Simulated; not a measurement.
# How fast states decay through KRbLiAsF6

Aim: relax a made-up compound, KRbLiAsF6, and see how good a tunnel barrier it would be. It is built by putting Rb for part of the K in the K2LiAsF6 structure of space group Fm-3m, with the volume rescaled by atomic radii. The parent structure comes from the Materials Project.

Method: PBE DFT, plane waves, PAW files, in the first sound run; inputs show where later runs differ.

The structure was built from a prototype and need not be the compound's stable phase.

### Step 1. The starting structure

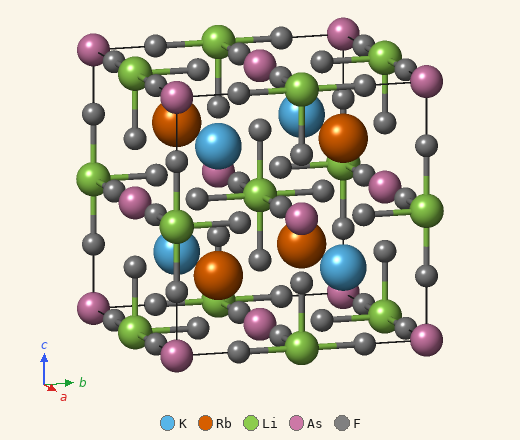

The cell as given, slightly off an axis (potassium blue, rubidium orange, lithium green, arsenic pink, fluorine grey). This picture shows the conventional cell, with its axes. Some periodic images of atoms are drawn too.

### Step 2. Cell and atoms at rest

The substituted atoms don't fit the parent's cell, so cell and atoms relax together. A small smearing keeps the run stable in case the gap closes on the way.

input.yaml

```yaml
crystal:
  lattice:
    - [0.0, 4.22754396, 4.22754396]
    - [4.22754396, 0.0, 4.22754396]
    - [4.22754396, 4.22754396, 0.0]
  atoms:
    - { symbol: K, position: [0.75, 0.75, 0.75] }
    - { symbol: Rb, position: [0.25, 0.25, 0.25] }
    - { symbol: Li, position: [0.5, 0.5, 0.5] }
    - { symbol: As, position: [0.0, 0.0, 0.0] }
    - { symbol: F, position: [0.75166, 0.24834, 0.24834] }
    - { symbol: F, position: [0.24834, 0.24834, 0.75166] }
    - { symbol: F, position: [0.24834, 0.75166, 0.75166] }
    - { symbol: F, position: [0.24834, 0.75166, 0.24834] }
    - { symbol: F, position: [0.75166, 0.24834, 0.75166] }
    - { symbol: F, position: [0.75166, 0.75166, 0.24834] }
kpoints:
  mp_grid: { grid: [4, 4, 4] }
scf:
  occupations: { method: gaussian, width: 0.03 }
hamiltonian:
  xc: pbe
output:
  forces: true
  stress: true
relax:
  f_tol: 0.02
  max_steps: 60
  cell: {}
```

Launch:

```bash
> dft run input.yaml --threads 2 --pin off --max-ram 4096MiB --backend cpu --events-out ev --progress --plain --runs-dir out
```

Numbers of over 12 decimals in the logs are rounded to 6 here.

What it wrote:

```text
Engine: dft, aarch64-unknown-linux-gnu
Pseudopotentials: kind: paw
Pseudopotential: K, paw, valence charge 9, recommended cutoff 420 eV (normal), K.paw
Pseudopotential: Rb, paw, valence charge 9, recommended cutoff 420 eV (normal), Rb.paw
Pseudopotential: Li, paw, valence charge 3, recommended cutoff 420 eV (normal), Li.paw
Pseudopotential: As, paw, valence charge 15, recommended cutoff 420 eV (normal), As.paw
Pseudopotential: F, paw, valence charge 7, recommended cutoff 420 eV (normal), F.paw
Functional definition: PBE
  parameter kappa = 0.804
  parameter beta = 0.066725
  exchange = pbe_x(kappa = kappa, mu = beta*pi^2/3)
  correlation = pbe_c(beta = beta)
Crystal: 10 atoms, lattice volume = 151.110 Å³
Basis set: ecut = 420 eV, 2891 PW (Γ), exchange–correlation on 80×80×80 points (8 copies of the dense FFT grid, shifted against one another)
Bands: 49, of which v1, the nominal top of the filled ones, is band 39 counted from 1 (38 counted from 0)
Symmetry: 24 space group operations
Space group: F-43m (ITA 216), of the structure as read, at distance tolerance 5.3e-5 Å
k-points: 8 of 64 (time reversal used)
Non-local potential: K, projectors of the file, l = 0: 3, l = 1: 2, l = 2: 2
Non-local potential: Rb, projectors of the file, l = 0: 3, l = 1: 2, l = 2: 2
Non-local potential: Li, projectors of the file, l = 0: 3, l = 1: 2, l = 2: 1
Non-local potential: As, projectors of the file, l = 0: 2, l = 1: 2, l = 2: 3, l = 3: 1
Non-local potential: F, projectors of the file, l = 0: 2, l = 1: 2, l = 2: 1
PAW form: soft (Blöchl's): semilocal exchange-correlation on the pseudo side does not see the compensation charge
PAW one-centre angular grid: K, 110 points (default); XC on 64 Gauss nodes
PAW one-centre angular grid: Rb, 110 points (default); XC on 64 Gauss nodes
PAW one-centre angular grid: Li, 110 points (default); XC on 64 Gauss nodes
PAW one-centre angular grid: As, 590 points (default); XC on 64 Gauss nodes
PAW one-centre angular grid: F, 110 points (default); XC on 64 Gauss nodes
Initial density: superposition of atomic densities (neutral atoms: chi_scale 0, normalization atom), corrected by the library's trained network
Initial wavefunctions: pseudopotential atomic-orbital guess
Functional: x = pbe(κ = 0.804, μ = 0.219515), c = pbe(β = 0.066725)
SCF iter   1: F=—  HF=-14724.923812 eV  |F-HF|=—  |Δ(HF+E_count)|=         —  Δρ=9.55e-4  dr2=1.59e-3  ethr=1.77e-3  ⟨swp⟩=8.6  Hψ=1859  notcnv=0
preconditioner: auto → Resta (q_TF=auto, 2.444 Å⁻¹)  ε∞=3.2  [insulator: Δε(μ)=4.544 eV  Ē_g=16.438 eV  σ=0.030 eV  W_gap=1.00  n_scr=26 (ndim 8)  ℏωp=24.2 eV  f_vac=0.054  D(μ)=0.00/eV (n_scr^D=0)  ε∞_Penn≈3.2]
SCF iter   2: F=—  HF=-14724.923855 eV  |F-HF|=—  |Δ(HF+E_count)|=   4.34e-5  Δρ=4.43e-4  dr2=4.31e-4  ethr=2.04e-6  ⟨swp⟩=2.1  Hψ=784  notcnv=0  defer=16
SCF iter   3: F=—  HF=-14724.924024 eV  |F-HF|=—  |Δ(HF+E_count)|=   1.68e-4  Δρ=2.14e-4  dr2=9.56e-5  ethr=5.52e-7  ⟨swp⟩=2.0  Hψ=658  notcnv=0  defer=16
SCF iter   4: F=—  HF=-14724.924255 eV  |F-HF|=—  |Δ(HF+E_count)|=   2.31e-4  Δρ=7.48e-5  dr2=1.15e-5  ethr=1.23e-7  ⟨swp⟩=2.0  Hψ=658  notcnv=0  defer=16
SCF iter   5: F=—  HF=-14724.924255 eV  |F-HF|=—  |Δ(HF+E_count)|=   2.15e-7  Δρ=2.28e-5  dr2=9.58e-7  ethr=1.48e-8  ⟨swp⟩=2.0  Hψ=658  notcnv=0  defer=16
SCF iter   6: F=—  HF=-14724.924255 eV  |F-HF|=—  |Δ(HF+E_count)|=   1.21e-7  Δρ=2.04e-5  dr2=4.00e-7  ethr=1.23e-9  ⟨swp⟩=2.0  Hψ=658  notcnv=0  defer=16
SCF iter   7: F=-14724.924255 eV  HF=-14724.924255 eV  |F-HF|=7.35e-9  |Δ(HF+E_count)|=   1.81e-7  Δρ=2.78e-6  dr2=1.32e-8  ethr=1.28e-10  ⟨swp⟩=2.0  Hψ=1394  notcnv=0
SCF 1 converged in 7 iterations: F = -14724.924255 eV  dr2 = 1.32e-8
  greatest PAW one-centre occupation: 1.000 electrons in one spin orbital (limit 2), on the As atom at site 3 (counted from 0), in its partial waves of l = 2
relax step   1: F+E_penalty+E_count = -14724.92425493 eV  Δ(F+E_penalty+E_count) = +0.000e0 eV  max|allowed force component| = 2.437e-1 eV/Å  Δτ_max = 0.0000 Å  P = -0.907 GPa  Ω = 151.110 Å³  (7 SCF iters, dr2 threshold 1.00e-7 eV, accepted)
Crystal: 10 atoms, lattice volume = 150.130 Å³
Initial density: handed on by an earlier stage of this run
Initial wavefunctions: those handed on with the density
iter 1 solved again at ethr=1.68e-6 eV; its pass at ethr=3.10e-3 eV (dr2=1.31e-3 eV) is discarded
SCF iter   1: F=—  HF=-14724.939584 eV  |F-HF|=—  |Δ(HF+E_count)|=         —  Δρ=2.00e-3  dr2=1.20e-3  ethr=1.68e-6  ⟨swp⟩=2.5  Hψ=1701  notcnv=0
preconditioner: auto → Resta (q_TF=auto, 2.446 Å⁻¹)  ε∞=3.2  [insulator: Δε(μ)=4.583 eV  Ē_g=16.524 eV  σ=0.030 eV  W_gap=1.00  n_scr=26 (ndim 8)  ℏωp=24.2 eV  f_vac=0.051  D(μ)=0.00/eV (n_scr^D=0)  ε∞_Penn≈3.2]
SCF iter   2: F=—  HF=-14724.939428 eV  |F-HF|=—  |Δ(HF+E_count)|=   1.56e-4  Δρ=1.03e-3  dr2=3.18e-4  ethr=1.54e-6  ⟨swp⟩=2.0  Hψ=528  notcnv=0
SCF iter   3: F=—  HF=-14724.939648 eV  |F-HF|=—  |Δ(HF+E_count)|=   2.20e-4  Δρ=1.50e-4  dr2=1.66e-5  ethr=4.08e-7  ⟨swp⟩=2.0  Hψ=668  notcnv=0
SCF iter   4: F=—  HF=-14724.939640 eV  |F-HF|=—  |Δ(HF+E_count)|=   8.64e-6  Δρ=3.27e-5  dr2=1.06e-6  ethr=2.13e-8  ⟨swp⟩=2.0  Hψ=696  notcnv=0
SCF iter   5: F=-14724.939640 eV  HF=-14724.939640 eV  |F-HF|=5.35e-7  |Δ(HF+E_count)|=   6.67e-7  Δρ=2.40e-5  dr2=6.23e-7  ethr=1.28e-9  ⟨swp⟩=4.0  Hψ=1217  notcnv=0
SCF 2 converged in 5 iterations: F = -14724.939640 eV  dr2 = 6.23e-7
relax step   2: F+E_penalty+E_count = -14724.93963989 eV  Δ(F+E_penalty+E_count) = -1.538e-2 eV  max|allowed force component| = 5.125e-2 eV/Å  Δτ_max = 0.0108 Å  P = -0.043 GPa  Ω = 150.130 Å³  energy of the carried Pulay correction = +2.840e-3 eV  (5 SCF iters, dr2 threshold 1.00e-6 eV, accepted)
Crystal: 10 atoms, lattice volume = 150.411 Å³
iter 1 solved again at ethr=2.19e-7 eV; its pass at ethr=3.10e-3 eV (dr2=1.70e-4 eV) is discarded
SCF iter   1: F=—  HF=-14724.939290 eV  |F-HF|=—  |Δ(HF+E_count)|=         —  Δρ=7.91e-4  dr2=2.08e-4  ethr=2.19e-7  ⟨swp⟩=2.2  Hψ=1597  notcnv=0
preconditioner: auto → Resta (q_TF=auto, 2.445 Å⁻¹)  ε∞=3.1  [insulator: Δε(μ)=4.592 eV  Ē_g=16.534 eV  σ=0.030 eV  W_gap=1.00  n_scr=26 (ndim 8)  ℏωp=24.2 eV  f_vac=0.053  D(μ)=0.00/eV (n_scr^D=0)  ε∞_Penn≈3.1]
SCF iter   2: F=—  HF=-14724.939266 eV  |F-HF|=—  |Δ(HF+E_count)|=   2.40e-5  Δρ=3.91e-4  dr2=3.55e-5  ethr=2.19e-7  ⟨swp⟩=2.0  Hψ=533  notcnv=0
SCF iter   3: F=—  HF=-14724.939488 eV  |F-HF|=—  |Δ(HF+E_count)|=   2.22e-4  Δρ=1.68e-4  dr2=7.65e-6  ethr=4.55e-8  ⟨swp⟩=2.0  Hψ=704  notcnv=0
SCF iter   4: F=—  HF=-14724.939488 eV  |F-HF|=—  |Δ(HF+E_count)|=   4.59e-7  Δρ=1.01e-5  dr2=2.15e-7  ethr=9.80e-9  ⟨swp⟩=2.8  Hψ=687  notcnv=0
SCF iter   5: F=-14724.939488 eV  HF=-14724.939488 eV  |F-HF|=1.46e-8  |Δ(HF+E_count)|=   4.31e-8  Δρ=4.28e-6  dr2=2.42e-8  ethr=2.10e-10  ⟨swp⟩=4.0  Hψ=1224  notcnv=0
SCF 3 converged in 5 iterations: F = -14724.939488 eV  dr2 = 2.42e-8
relax step   3: F+E_penalty+E_count = -14724.93948755 eV  Δ(F+E_penalty+E_count) = +1.523e-4 eV  max|allowed force component| = 2.720e-4 eV/Å  Δτ_max = 0.0044 Å  P = +0.025 GPa  Ω = 150.411 Å³  energy of the carried Pulay correction = +2.023e-3 eV  (5 SCF iters, dr2 threshold 1.64e-7 eV, accepted)
Initial wavefunctions: pseudopotential atomic-orbital guess (no wavefunctions were taken with the density)
iter 1 solved again at ethr=7.97e-8 eV; its pass at ethr=3.10e-3 eV (dr2=6.22e-5 eV) is discarded
SCF iter   1: F=—  HF=-14724.937715 eV  |F-HF|=—  |Δ(HF+E_count)|=         —  Δρ=3.59e-5  dr2=3.28e-7  ethr=7.97e-8  ⟨swp⟩=3.8  Hψ=2881  notcnv=0
preconditioner: auto → Resta (q_TF=auto, 2.445 Å⁻¹)  ε∞=3.1  [insulator: Δε(μ)=4.588 eV  Ē_g=16.531 eV  σ=0.030 eV  W_gap=1.00  n_scr=26 (ndim 8)  ℏωp=24.2 eV  f_vac=0.053  D(μ)=0.00/eV (n_scr^D=0)  ε∞_Penn≈3.1]
SCF iter   2: F=—  HF=-14724.937932 eV  |F-HF|=—  |Δ(HF+E_count)|=   2.17e-4  Δρ=1.50e-5  dr2=1.01e-7  ethr=4.21e-10  ⟨swp⟩=2.2  Hψ=706  notcnv=0
SCF iter   3: F=—  HF=-14724.937932 eV  |F-HF|=—  |Δ(HF+E_count)|=   5.01e-8  Δρ=7.50e-6  dr2=1.51e-8  ethr=1.30e-10  ⟨swp⟩=2.1  Hψ=491  notcnv=0
SCF iter   4: F=—  HF=-14724.937932 eV  |F-HF|=—  |Δ(HF+E_count)|=   1.79e-8  Δρ=4.94e-7  dr2=4.19e-10  ethr=1.94e-11  ⟨swp⟩=2.0  Hψ=704  notcnv=0
SCF iter   5: F=—  HF=-14724.937932 eV  |F-HF|=—  |Δ(HF+E_count)|=  7.64e-11  Δρ=2.79e-7  dr2=1.46e-10  ethr=1.00e-12  ⟨swp⟩=4.1  Hψ=1356  notcnv=0
SCF iter   6: F=-14724.937932 eV  HF=-14724.937932 eV  |F-HF|=5.46e-12  |Δ(HF+E_count)|=  1.64e-11  Δρ=1.13e-7  dr2=2.50e-11  ethr=1.00e-12  ⟨swp⟩=3.0  Hψ=1048  notcnv=0
SCF 4 converged in 6 iterations: F = -14724.937932 eV  dr2 = 2.50e-11
relax step   4: F+E_penalty+E_count = -14724.93793250 eV  Δ(F+E_penalty+E_count) = +1.555e-3 eV  max|allowed force component| = 3.061e-4 eV/Å  Δτ_max = 0.0000 Å  P = -0.005 GPa  Ω = 150.411 Å³  stress off target by 4.94e-3 GPa  SCF on the basis re-selected at this cell (its energy is not comparable with the rows above)  (6 SCF iters)
basis re-selected at this cell: Δ(F+E_penalty+E_count) = +1.555e-3 eV, ΔP = -0.030 GPa vs the last step (what re-selecting the basis moved, of the pressure what is left beyond the Pulay correction that the steps carried, after the strain that the cell walked since its last selection, with what the two solves' SCF thresholds leave and, on support functions, any second-order correction that the steps lacked; it is no m [...]
SCF converged after 6 iterations
Free energy (F): -14724.937932 eV
Harris-Foulkes:  -14724.937932 eV  (|F-HF|=5.46e-12)
Internal energy: -14724.937932 eV  (E = F + TS)
E sigma→0 (E₀):  -14724.937932 eV
Fermi energy:    6.064373 eV
--- Per-component energies (eV) ---
  E_band       = -761.518170
  E_kinetic    = 1807.538066
  E_local      = -6944.238047  (includes V_loc(G=0)·N_el)
  E_nonlocal   = -78.051620
  E_hartree    = 2851.151960
  E_xc         = -837.148607
  E_vxc        = -1011.499620  (∫ρ·V_xc dr)
  E_paw        = -6455.412676  (= ΣΔE_a)
  E_vpaw       = -237.582954  (= ΣTr[D̂ρ^β])
  E_aug_tail   = 0.012152  (compensation charges beyond the density's cutoff)
  E_ewald      = -5068.789161
  E_smearing   = -0.000000  (= −TS)
  E_closure    = 0.000000  (closes the sum)
  Σ components = -14724.937932   (vs F -14724.937932, Δ=0.00e0)
--- Forces (eV/Å), atoms counted from 1 ---
  atom   1  K     -0.00000000    -0.00000000    -0.00000000
  atom   2  Rb    -0.00000000     0.00000000     0.00000000
  atom   3  Li     0.00000000    -0.00000000    -0.00000000
  atom   4  As     0.00000000     0.00000000     0.00000000
  atom   5  F     -0.00030609    -0.00000000    -0.00000000
  atom   6  F      0.00000000    -0.00000000    -0.00030609
  atom   7  F      0.00030609    -0.00000000    -0.00000000
  atom   8  F      0.00000000    -0.00030609    -0.00000000
  atom   9  F     -0.00000000     0.00030609     0.00000000
  atom  10  F     -0.00000000    -0.00000000     0.00030609
  max |Σ_I F_I| component: 4.64e-18 eV/Å
--- Stress (GPa, compression-positive) ---
       -0.004936      -0.000000      -0.000000
       -0.000000      -0.004936      -0.000000
       -0.000000       0.000000      -0.004936
  P = ⅓ Tr σ = -0.0049 GPa (-0.049 kbar)
--- Relaxed structure (3 steps of the walk, 3 accepted, 1 SCFs on fresh bases) ---
  F+E_penalty+E_count = -14724.93793250 eV   max|allowed force component| = 3.061e-4 eV/Å   (the final SCF, on the basis selected at the relaxed cell)
  cell:  # Å, volume = 150.4114 Å³
    - [0, 4.221015, 4.221015]
    - [4.221015, 0, 4.221015]
    - [4.221015, 4.221015, 0]
  atoms:
    - { symbol: K, position: [0.750000, 0.750000, 0.750000] }
    - { symbol: Rb, position: [0.25, 0.25, 0.25] }
    - { symbol: Li, position: [0.5, 0.5, 0.5] }
    - { symbol: As, position: [0, 0, 0] }
    - { symbol: F, position: [0.753460, 0.246540, 0.246540] }
    - { symbol: F, position: [0.246540, 0.246540, 0.753460] }
    - { symbol: F, position: [0.246540, 0.753460, 0.753460] }
    - { symbol: F, position: [0.246540, 0.753460, 0.246540] }
    - { symbol: F, position: [0.753460, 0.246540, 0.753460] }
    - { symbol: F, position: [0.753460, 0.753460, 0.246540] }
```

Wall time 11 s (2 threads of Arm Neoverse V2, shared host); peak memory 0.41 GiB; 21 s of CPU time.

Relaxation path:

| step | energy less that of the first step (eV) | largest force component (eV/Å) | pressure (GPa) | volume (Å³) |
| --- | --- | --- | --- | --- |
| 1 | 0.0000 | 0.2437 | -0.91 | 151.11 |
| 2 | -0.0154 | 0.0513 | -0.04 | 150.13 |
| 3 | -0.0152 | 0.0003 | 0.02 | 150.41 |
| 4* | -0.0137 | 0.0003 | 0.00 | 150.41 |

Relaxation steps marked * repeat the geometry before them on a plane-wave basis chosen anew for their cell, so energy and pressure can jump there.

Forces are held to the 24 operations that the run works with; a distortion that breaks them can't arise in this run.

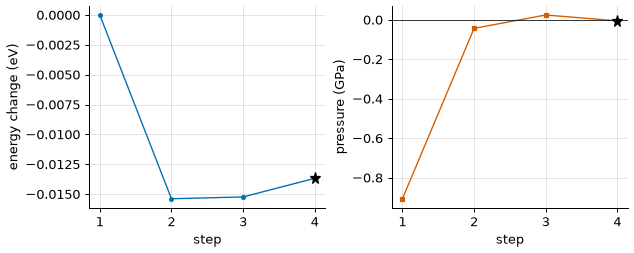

Energy and pressure along the relaxation. Stars mark steps on a basis chosen anew.

| conventional cell, symmetrised | before | after | change |
| --- | --- | --- | --- |
| a (Å) | 8.455 | 8.442 | -0.2 % |
| b (Å) | 8.455 | 8.442 | -0.2 % |
| c (Å) | 8.455 | 8.442 | -0.2 % |
| volume (Å³/atom) | 15.11 | 15.04 | -0.5 % |

The atoms that moved most (Å, as changes of fractional coordinates times the final cell):

| atom | dx | dy | dz | length |
| --- | --- | --- | --- | --- |
| F6 | 0.000 | 0.000 | -0.015 | 0.015 |
| F8 | 0.000 | -0.015 | 0.000 | 0.015 |
| F5 | -0.015 | 0.000 | 0.000 | 0.015 |
| F10 | 0.000 | 0.000 | 0.015 | 0.015 |
| F9 | 0.000 | 0.015 | 0.000 | 0.015 |
| F7 | 0.015 | 0.000 | 0.000 | 0.015 |

The relaxed structure:

```cif
data_structure
_symmetry_space_group_name_H-M 'P 1'
_symmetry_Int_Tables_number 1
_cell_length_a 5.9694
_cell_length_b 5.9694
_cell_length_c 5.9694
_cell_angle_alpha 60.000
_cell_angle_beta 60.000
_cell_angle_gamma 60.000
_cell_volume 150.41
loop_
_atom_site_label
_atom_site_type_symbol
_atom_site_fract_x
_atom_site_fract_y
_atom_site_fract_z
_atom_site_occupancy
K1 K 0.75000 0.75000 0.75000 1
Rb2 Rb 0.25000 0.25000 0.25000 1
Li3 Li 0.50000 0.50000 0.50000 1
As4 As 0.00000 0.00000 0.00000 1
F5 F 0.75346 0.24654 0.24654 1
F6 F 0.24654 0.24654 0.75346 1
F7 F 0.24654 0.75346 0.75346 1
F8 F 0.24654 0.75346 0.24654 1
F9 F 0.75346 0.24654 0.75346 1
F10 F 0.75346 0.75346 0.24654 1
```

Numbers from this step:

| Item | Value |
| --- | --- |
| free energy | -14724.9379 eV |
| Fermi energy | 6.064 eV |
| pressure | -0.004936 GPa |

The largest force component on a free atom ends at 3.1e-4 eV/Å.

[end of part 1 of 3]

[Logs are printed without paths, hosts, clocks, repeated set-up lines and the standing remarks that a program may print on its own settings, such as how far it seeks lower states.]

[Hosts, paths, dates, database ids (printed as entryN), source tags and the programs' standing remarks are cut or masked in the printed files.]
